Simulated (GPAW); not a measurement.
# Magnetic state of Fe2 Ru5 Fe2 0001 from several starts

Wanted: the moments of Fe2 Ru5 Fe2 0001 and the energy of each order that was tried.

Main program and level: GPAW 26.7.0; PBE; plane waves with GPAW's PAW setups, scalar-relativistic.

## 1. The starting structure

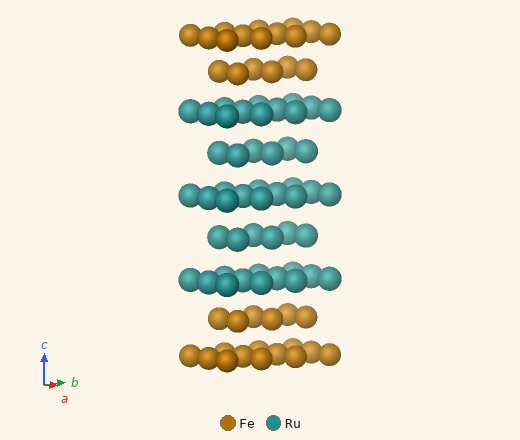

The cell as given, from the side, with the c axis up (iron orange, ruthenium teal). 2×3×1 cells are drawn. Some periodic images of atoms are drawn too.

The cell holds 9 atoms: 4 Fe and 5 Ru. Cell: a = 2.706 Å, b = 2.706 Å, c = 28.306 Å, α = 90.0°, β = 90.0°, γ = 120.0°. ideal sites on the substrate's mesh, layer spacings from atomic volumes, unrelaxed, 12 A of vacuum. Vacuum lies along c.

As a file:

```cif
data_structure
_symmetry_space_group_name_H-M 'P 1'
_symmetry_Int_Tables_number 1
_cell_length_a 2.7060
_cell_length_b 2.7060
_cell_length_c 28.3055
_cell_angle_alpha 90.000
_cell_angle_beta 90.000
_cell_angle_gamma 120.000
_cell_volume 179.50
loop_
_atom_site_label
_atom_site_type_symbol
_atom_site_fract_x
_atom_site_fract_y
_atom_site_fract_z
_atom_site_occupancy
Fe1 Fe 0.00000 0.00000 0.21197 1
Fe2 Fe 0.33333 0.66667 0.27771 1
Ru3 Ru 0.00000 0.00000 0.34847 1
Ru4 Ru 0.33333 0.66667 0.42423 1
Ru5 Ru 0.00000 0.00000 0.50000 1
Ru6 Ru 0.33333 0.66667 0.57577 1
Ru7 Ru 0.00000 0.00000 0.65153 1
Fe8 Fe 0.33333 0.66667 0.72229 1
Fe9 Fe 0.00000 0.00000 0.78803 1
```

## 2. Order 1, typed as ferro ++++

Parallel moments need no larger cell; this start tests for a ferromagnetic state only.

The input, order1.py:

```python
import json
import numpy as np
from ase import Atoms
from ase.parallel import paropen, parprint
from gpaw import GPAW

atoms = Atoms(['Fe', 'Fe', 'Ru', 'Ru', 'Ru', 'Ru', 'Ru', 'Fe', 'Fe'],
    cell=[[2.706, 0.0, 0.0],
         [-1.353, 2.343465, 0.0],
         [0.0, 0.0, 28.305508]],
    scaled_positions=[[0.0, 0.0, 0.211973],
         [0.333333, 0.666667, 0.277712],
         [0.0, 0.0, 0.348465],
         [0.333333, 0.666667, 0.424233],
         [0.0, 0.0, 0.5],
         [0.333333, 0.666667, 0.575767],
         [0.0, 0.0, 0.651535],
         [0.333333, 0.666667, 0.722288],
         [0.0, 0.0, 0.788027]],
    pbc=True,
    magmoms=[2.6, 2.6, 0.0, 0.0, 0.0, 0.0, 0.0, 2.6, 2.6])
atoms.calc = GPAW(mode={'name': 'pw', 'ecut': 450},
    xc='PBE',
    kpts={'size': (20, 20, 1), 'gamma': True},
    occupations={'name': 'fermi-dirac', 'width': 0.05},
    convergence={'density': 1e-05, 'energy': 1e-05},
    maxiter=200,
    mixer={'name': 'pulay', 'beta': 0.03, 'nmaxold': 8, 'weight': 100},
    symmetry={'tolerance': 1e-4},
    txt='order1.txt')
e = atoms.get_potential_energy(force_consistent=True)
res = {'free_energy': e, 'energy_sigma0': atoms.get_potential_energy(), 'fermi_energy': atoms.calc.get_fermi_level()}
res['moments'] = atoms.get_magnetic_moments().tolist()
res['total'] = atoms.get_magnetic_moment()
parprint('site moments (muB):', np.round(res['moments'], 3))
parprint(f"total moment: {res['total']:.3f} muB")
parprint(f'free energy: {e:.6f} eV')
atoms.calc.write('order1.gpw')
with paropen('results.json', 'w') as f:
    json.dump(res, f)
```

Run with:

```console
OMP_NUM_THREADS=1 mpirun -n 4 gpaw python order1.py > order1.log
```

Numbers of over 12 decimals in the logs are rounded to 6 here.

Log:

```text
site moments (muB): [ 2.744  2.217 -0.12  -0.055  0.024 -0.055 -0.12   2.217  2.744]
total moment: 9.807 muB
free energy: -80.392561 eV

--- order1.txt ---
Input parameters:
  mode=PW(ecut=450),
  convergence={'density': 1e-05, 'energy': 1e-05},
  kpts=MonkhorstPack(size=(20, 20, 1), gamma=True),
  maxiter=200,
  mixer=Pulay(name='pulay', nmaxold=8, beta=0.03, weight=100, sigma=0.015, g_ss=None),
  occupations=Occupations(name='fermi-dirac', width=0.05),
  symmetry=Symmetry(tolerance=0.0001),
  xc=XC(name='PBE')

Diagonalizing LCAO Hamiltonian
Converting LCAO to pw mode

       Fe

        Fe

       Ru

        Ru

       Ru

        Ru

       Ru
        Fe

       Fe

Atoms  # Å, Bohr magnetons
|   | symbol |         x |        y |         z |    initial magnetic moments |
|---|--------|-----------|----------|-----------|-----------------------------|
| 0 |     Fe |  0.000000 | 0.000000 |  6.000003 | ( 0.0000,  0.0000,  2.6000) |
| 1 |     Fe | -0.000001 | 1.562311 |  7.860779 | ( 0.0000,  0.0000,  2.6000) |
| 2 |     Ru |  0.000000 | 0.000000 |  9.863479 | ( 0.0000,  0.0000,  0.0000) |
| 3 |     Ru | -0.000001 | 1.562311 | 12.008131 | ( 0.0000,  0.0000,  0.0000) |
| 4 |     Ru |  0.000000 | 0.000000 | 14.152754 | ( 0.0000,  0.0000,  0.0000) |
| 5 |     Ru | -0.000001 | 1.562311 | 16.297377 | ( 0.0000,  0.0000,  0.0000) |
| 6 |     Ru |  0.000000 | 0.000000 | 18.442029 | ( 0.0000,  0.0000,  0.0000) |
| 7 |     Fe | -0.000001 | 1.562311 | 20.444729 | ( 0.0000,  0.0000,  2.6000) |
| 8 |     Fe |  0.000000 | 0.000000 | 22.305505 | ( 0.0000,  0.0000,  2.6000) |

Unit cell  # Å
| periodic |         x |        y |         z |   lengths |     angles |
|----------|-----------|----------|-----------|-----------|------------|
|      yes |  2.706000 | 0.000000 |  0.000000 |  2.706000 |  90.000000 |
|      yes | -1.353000 | 2.343465 |  0.000000 |  2.706000 |  90.000000 |
|      yes |  0.000000 | 0.000000 | 28.305508 | 28.305508 | 119.999997 |

Number of symmetries: 12

BZ-sampling:
  Number of BZ points: 400
  Number of IBZ points: 44

  Monkhorst-Pack size: [20, 20, 1]
  Monkhorst-Pack shift: [0.025, 0.025, 0.0]

K-points  # in reciprocal-cell coordinates
|     |                                coordinates |     weight |
|-----|--------------------------------------------|------------|
|   0 | ( -0.00000000,  -0.00000000,   0.00000000) | 0.00250000 |
|   1 | (  0.05000000,  -0.00000000,   0.00000000) | 0.01500000 |
|   2 | (  0.10000000,  -0.05000000,   0.00000000) | 0.01500000 |
|   3 | (  0.10000000,  -0.00000000,   0.00000000) | 0.01500000 |
|   4 | (  0.15000000,  -0.05000000,   0.00000000) | 0.03000000 |
|   5 | (  0.15000000,  -0.00000000,   0.00000000) | 0.01500000 |
|   6 | (  0.20000000,  -0.10000000,   0.00000000) | 0.01500000 |
|   7 | (  0.20000000,  -0.05000000,   0.00000000) | 0.03000000 |
|   8 | (  0.20000000,  -0.00000000,   0.00000000) | 0.01500000 |
|   9 | (  0.25000000,  -0.10000000,   0.00000000) | 0.03000000 |
| ... |                                            |            |
|  43 | (  0.50000000,   0.50000000,   0.00000000) | 0.00750000 |

Plane wave coefficients: 3937
Cutoff: 450.000000 eV

Spin-components: 2 (collinear spins)
Bands:           78
Projectors:      54
Spin-degeneracy: 1
Datatype:        complex128

Parallelization:
  kpt:    4
  domain: 1
  band:   1

Density:
  Valence electrons: 112.0
  Components: 2
  Grid points: [ 14  14 140]
  Charge: 0.0  # |e|

Potential:
  Grid points: [ 14  14 140]

species:
  Fe:
    name:    Iron
    Z:       26.0
    valence: 8
    core:    18
    charge:  0.0  # [|e|]
    compensation charges:
      type: gauss
      rc: 0.33  # [Å]
      lmax: 2
    cutoffs:
      filter: 2.06  # [Å]
      core: 2.67  # [Å]
    projectors
    | kind |    occ | energy [eV] | rcut [Å] |
    |------|--------|-------------|----------|
    |   4s |  2.000 |      -5.291 |    1.164 |
    |   4p |  0.000 |      -1.326 |    1.058 |
    |   3d |  6.000 |      -7.505 |    1.058 |
    |    s |        |      21.920 |    1.164 |
    |    p |        |      25.885 |    1.058 |
    |    d |        |      19.706 |    1.058 |

    Using partial waves for Fe as LCAO basis

  Ru:
    name:    Ruthenium
    Z:       44.0
    valence: 16
    core:    28
    charge:  0.0  # [|e|]
    compensation charges:
      type: gauss
      rc: 0.39  # [Å]
      lmax: 2
    cutoffs:
      filter: 2.16  # [Å]
      core: 1.30  # [Å]
    projectors
    | kind |    occ | energy [eV] | rcut [Å] |
    |------|--------|-------------|----------|
    |   4s |  2.000 |     -76.316 |    1.281 |
    |   5s |  1.000 |      -4.236 |    1.281 |
    |   4p |  6.000 |     -46.423 |    1.286 |
    |   5p |  0.000 |      -0.913 |    1.286 |
    |   4d |  7.000 |      -5.203 |    1.254 |
    |    d |        |      22.008 |    1.254 |

    Using partial waves for Ru as LCAO basis

Reference energy: -754703.443314  # eV

eigensolver:
  PPCG
  Converge bands: occupied
  niter=2

density mixing:
  Pulay-Mixer
  Linear mixing parameters: 0.03
  Old densities: 8
  Fourier metric: weight=100, sigma=0.015

occupation numbers:
  Fermi-Dirac:
    width: 0.0500  # eV

poisson solver:
  ecut: 3600.000000  # eV

xc functional:
  name: PBE with 2 nearest neighbor stencil

convergence criteria:
- Maximum integral of absolute [dens]ity change: 1e-05 electrons / valence electron
- Maximum [total energy] change in last 3 cyles: 1e-05 eV / valence electron
- Maximum integral of absolute [eigenst]ate change: 4e-08 eV^2 / valence electron
maximum number of iterations: 200

SCF iterations
|iter     |      energy | eigst |  dens |  magmom |
|---------|-------------|-------|-------|---------|
|iter:   1|       0s |  -97.774000 | +0.31 |       | +10.4160|
|iter:   2|      15s | -189.802496 | -0.00 | -0.64 | +10.2339|
|iter:   3|      33s |  -84.966918 | -0.67 | -0.46 | +10.1897|
|iter:   4|      53s |  -84.116302 | -2.08 | -1.02 | +10.1759|
|iter:   5|      71s |  -82.724812 | -2.08 | -1.02 | +10.0800|
|iter:   6|      90s |  -81.043654 | -1.48 | -1.09 |  +9.8931|
|iter:   7|     109s |  -80.572587 | -2.03 | -1.24 |  +9.8177|
|iter:   8|     125s |  -80.527662 | -3.01 | -1.34 |  +9.8043|
|iter:   9|     143s |  -80.349063 | -1.98 | -1.35 |  +9.7160|
|iter:  10|     161s |  -80.233369 | -2.50 | -1.47 |  +9.6644|
[... 30 iterations left out ...]
|iter:  41|     666s |  -80.345692c| -7.87c| -4.45 |  +9.8077|
|iter:  42|     674s |  -80.345691c| -8.29c| -4.54 |  +9.8076|
|iter:  43|     683s |  -80.345690c| -8.24c| -4.55 |  +9.8074|
|iter:  44|     691s |  -80.345690c| -8.02c| -4.62 |  +9.8072|
|iter:  45|     700s |  -80.345689c| -8.55c| -4.69 |  +9.8072|
|iter:  46|     709s |  -80.345689c| -9.08c| -4.70 |  +9.8072|
|iter:  47|     718s |  -80.345688c| -7.75c| -4.70 |  +9.8069|
|iter:  48|     727s |  -80.345689c| -8.16c| -4.85 |  +9.8070|
|iter:  49|     736s |  -80.345690c| -8.44c| -4.92 |  +9.8071|
|iter:  50|     744s |  -80.345691c| -8.62c| -5.07c|  +9.8070|

Converged in 50 steps
Energy contributions relative to reference atoms: (reference = -754703.443314)

Energy contributions:
  Kinetic:          24.988114
  Coulomb:         -37.125601
  Zero:             -0.384740
  External:          0.000000
  Xc:              -67.776593
  Entropy:          -0.093741
  Spinorbit:         0.000000
  ----------------------------
  Free energy:     -80.392561
  Extrapolated:    -80.345691

dipole moment: (-31.367690, -29.908817, -0.000565)  # |e|*Ang

Total magnetic moment: (0.000000, 0.000000, 9.807027)

Local magnetic moments
|        x |        y |         z |
|----------|----------|-----------|
| 0.000000 | 0.000000 |  2.744267 |  # Fe   0
| 0.000000 | 0.000000 |  2.217138 |  # Fe   1
| 0.000000 | 0.000000 | -0.119561 |  # Ru   2
| 0.000000 | 0.000000 | -0.054588 |  # Ru   3
| 0.000000 | 0.000000 |  0.023751 |  # Ru   4
| 0.000000 | 0.000000 | -0.054588 |  # Ru   5
| 0.000000 | 0.000000 | -0.119561 |  # Ru   6
| 0.000000 | 0.000000 |  2.217138 |  # Fe   7
| 0.000000 | 0.000000 |  2.744267 |  # Fe   8

Fermi level: 6.230
Eigenvalues  # (at kpt = [-0.000, -0.000, 0.000])
| band index |      eig [eV] | occ [0-1] |      eig [eV] | occ [0-1] |
|------------|---------------|-----------|---------------|-----------|
|          0 |       -66.873 |     1.000 |       -66.895 |     1.000 |
|        ... |               |           |               |           |
|         52 |         4.234 |     1.000 |         5.993 |     0.991 |
|         53 |         4.493 |     1.000 |         5.993 |     0.991 |
|         54 |         4.494 |     1.000 |         6.240 |     0.450 |
|         55 |         4.553 |     1.000 |         6.240 |     0.450 |
|         56 |         4.553 |     1.000 |         6.286 |     0.246 |
|         57 |         4.842 |     1.000 |         6.509 |     0.004 |
|         58 |         5.177 |     1.000 |         6.636 |     0.000 |
|         59 |         5.177 |     1.000 |         6.636 |     0.000 |
|         60 |         5.426 |     1.000 |         6.663 |     0.000 |
|         61 |         5.427 |     1.000 |         6.998 |     0.000 |
|         62 |         5.673 |     1.000 |         6.999 |     0.000 |
|         63 |         5.673 |     1.000 |         7.148 |     0.000 |
|         64 |         5.934 |     0.997 |         7.298 |     0.000 |
|         65 |         6.232 |     0.490 |         7.298 |     0.000 |
|         66 |         6.232 |     0.489 |         7.513 |     0.000 |
|        ... |               |           |               |           |
|         77 |        12.733 |     0.000 |        13.029 |     0.000 |

No gap
No difference between direct/indirect transitions
```

Wall time 13 min (4 MPI ranks of Intel Xeon at 2.70GHz, shared host); peak memory 1.4 GiB.

Spin moment in the augmentation sphere by atom:

```tsv
atom	spin moment in the augmentation sphere (μB)
Fe1	2.74
Fe2	2.22
Ru3	-0.12
Ru4	-0.05
Ru5	0.02
Ru6	-0.05
Ru7	-0.12
Fe8	2.22
Fe9	2.74
```

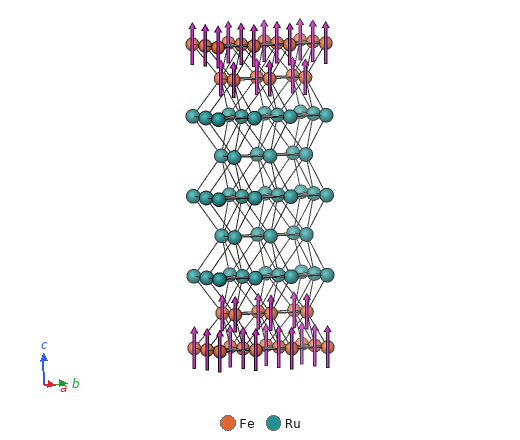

Spin moment in the augmentation sphere as arrows, the longest 2.74 μB. Up and down stand for the sign. Arrows give size and sign along the axis of quantisation, drawn up and down the page. 2×3×1 cells are drawn. Some periodic images of atoms are drawn too.

Read from the output:

* magnetization: 9.807 μB
* final state: ferromagnetic

After 50 cycles the largest moment stands at 2.74 μB.

(Continued in part 2 of 2.)

[Logs and program files are shortened in this print: banners, set-up blocks, solver, clock and traceback lines can be left out without a mark of their own.]

[Logs are printed without paths, hosts, clocks, repeated set-up lines and the standing remarks that a program may print on its own settings, such as how far it seeks lower states.]

[Hosts, paths, dates, database ids (printed as entryN), source tags and the programs' standing remarks are cut or masked in the printed files.]

[Where a cell is said to come from a database of computed structures, the database is the Materials Project.]
